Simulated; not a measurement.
A series of calculations on SiH5SeO

Part 1: Relaxation

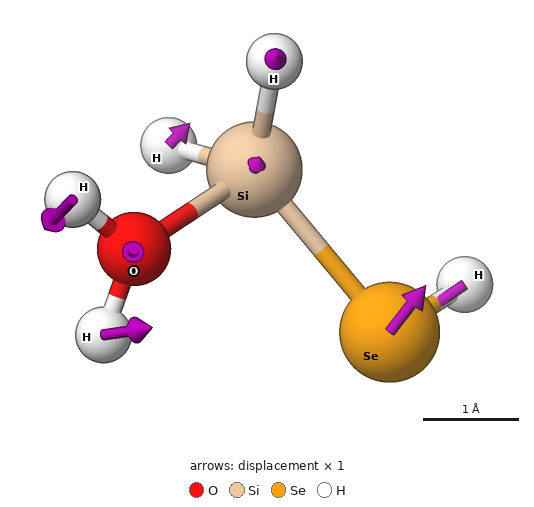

A relaxation of SiH5SeO (charge +1). The starting structure is drawn; purple arrows show the displacements, at their true length. The two geometries are superimposed by the best rigid fit.

Style: ball-and-stick. Shown at a tilt.

The run was meant to prepare an end point of a later path (torsion) calculation, from a guessed geometry; whether the relaxed structure still is that end point isn't judged here.

Computed with an electronic-structure code, RKS PBE0-D4/def2-SVP.

Input file:
```yaml
crystal:
  periodic: [false, false, false]
  atoms:
    - { symbol: O, position_ang: [-1.02285, 0.68953, -0.66263] }
    - { symbol: Si, position_ang: [0.61912, 0.15346, 0.22327] }
    - { symbol: Se, position_ang: [-0.1667, -1.76558, 1.03768] }
    - { symbol: H, position_ang: [-1.52222, 0.08012, -1.22815] }
    - { symbol: H, position_ang: [-1.18415, 1.60947, -0.92068] }
    - { symbol: H, position_ang: [0.67302, 1.36579, 1.02684] }
    - { symbol: H, position_ang: [1.49998, 0.15365, -0.93676] }
    - { symbol: H, position_ang: [1.10379, -2.28643, 1.46042] }
total_charge: 1
basis:
  gaussian: { orbitals: def2-SVP }
hamiltonian:
  xc: pbe0
  dispersion: d4
relax:
  f_tol: 0.015
  max_steps: 40
```

Run as
```bash
dft run input.yaml --threads 1 --pin off --max-ram 2048MiB --backend cpu --events-out ev --progress --plain --runs-dir out
```

### Which element moves most?

Hydrogen: up to 1.10 Å, against 0.64 Å for selenium.

### What happened in the run?

H8 moves most after the best rigid fit: 1.10 Å. By element the largest moves are H 1.10 Å, Se 0.64 Å, O 0.28 Å, Si 0.21 Å. Near-neighbour distances that change, for instance: O1–Si2 1.941 → 1.888 Å, Se3–H8 1.437 → 1.475 Å, Si2–H6 1.455 → 1.478 Å, Si2–Se3 2.228 → 2.216 Å. Among the angles between lasting bonds that change: Se3–Si2–H6 121.9° → 112.4°, O1–Si2–Se3 96.1° → 104.6°, O1–Si2–H6 93.1° → 101.4°. Among other motions, groups turn about Si2–Se3 by about 85°. Over 29 accepted moves (37 points after the start) the energy falls by 7.54 kcal/mol. Largest force component: 1 eV/Å at the start, 0.0047 eV/Å at the end. The line search rejected the trial steps at points 7, 10, 14, 17, 22, 25, 26, 28 of the run, counted from 0. Cost: 2.7 min on 1 thread of Intel(R) Xeon(R) Platinum 8259CL CPU @ 2.50GHz (Skylake/Cascade Lake), with other jobs on the host, peak memory 0.24 GiB.

Part 2: Relaxation

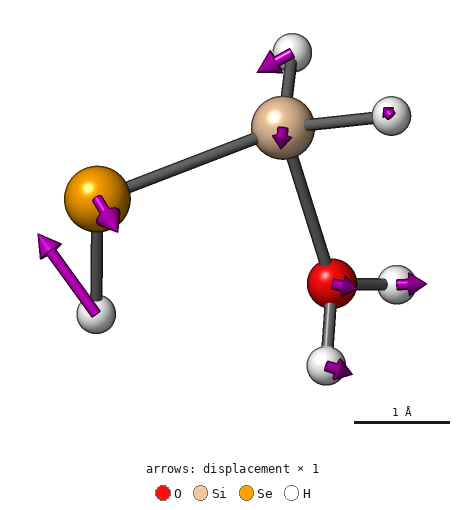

This is a relaxation of SiH₅SeO (charge +1). The starting structure is drawn; purple arrows show the displacements, at their true length. The two geometries are superimposed by the best rigid fit.

The picture is a ball-and-stick view, seen at a tilt.

The run was meant to prepare an end point of a later path (torsion) calculation, from a guessed geometry; whether the relaxed structure still is that end point isn't judged here.

These are results of RKS PBE0-D4/def2-SVP, not measurements. (no spin polarisation; force threshold 0.015 eV/Å; at most 40 steps)

Question: What happened in the run?

Answer: The atom that moves furthest after the best rigid fit is an H atom (1.07 Å). Largest moves by element: H 1.07 Å, Se 0.51 Å, O 0.28 Å, Si 0.24 Å. Near-neighbour distances that change, for instance: O–Si 1.941 → 1.888 Å, H–Se 1.437 → 1.475 Å, H–Si 1.455 → 1.478 Å, Se–Si 2.228 → 2.216 Å. Bond angles that change, for instance: O–Si–Se 96.1° → 104.7°, Se–Si–H 120.3° → 112.3°, O–Si–H 93.1° → 97.6°. Among other motions, groups turn about Se–Si by about 70°. The energy falls by 47.8 kJ/mol in 17 accepted moves (18 points after the start). The largest force component goes from 1.6 to 0.0063 eV/Å. The line search rejected the trial step at point 17 of the run, counted from 0.

Part 3: Path

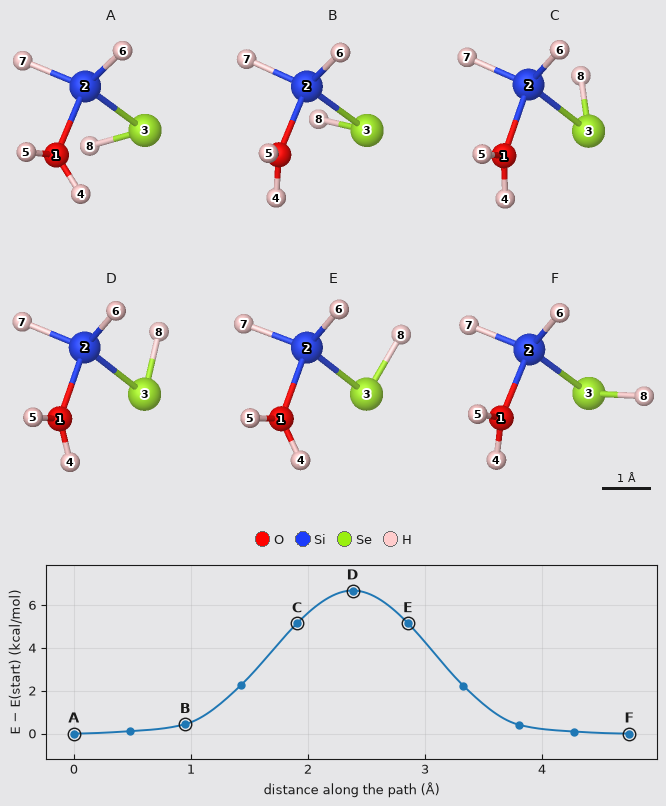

A search for the minimum-energy path of SiH₅SeO (charge +1) by the nudged elastic band. Images are numbered from 0 (start) to 10 (end). Frames A to F are images 0, 2, 4, 5, 6, 10. Style: ball-and-stick. Shown from a free direction.

All numbers below come from an electronic-structure code, RKS PBE0-D4/def2-SVP. Settings: 9 movable images; climbing image; force threshold 0.05 eV/Å; iteration limit 22; starting path by image-dependent pair potential.

### What happens along the path, and what is the barrier?

The barrier is about 6.7 kcal/mol in both directions, with image 5 at the top; the ends have the same energy. The motion is a rotation about the Si2–Se3 bond by about 195°. No bond forms or breaks between the ends. Bond angles that change up to the highest image, for instance: Se3–Si2–H6 112.4° → 118.7°, O1–Si2–Se3 104.6° → 99.3°. The band converged in 7 iterations. The largest component of the band force went from 0.96 to 0.029 eV/Å. The climbing image converged on the top of the path. Its vibrational analysis gives 2 imaginary modes over 30i cm⁻¹, so it isn't confirmed as a transition state.

Cost: 4.8 min on 1 thread of Intel(R) Xeon(R) Platinum 8259CL CPU @ 2.50GHz (Skylake/Cascade Lake), on a shared host, peak memory 0.24 GiB.
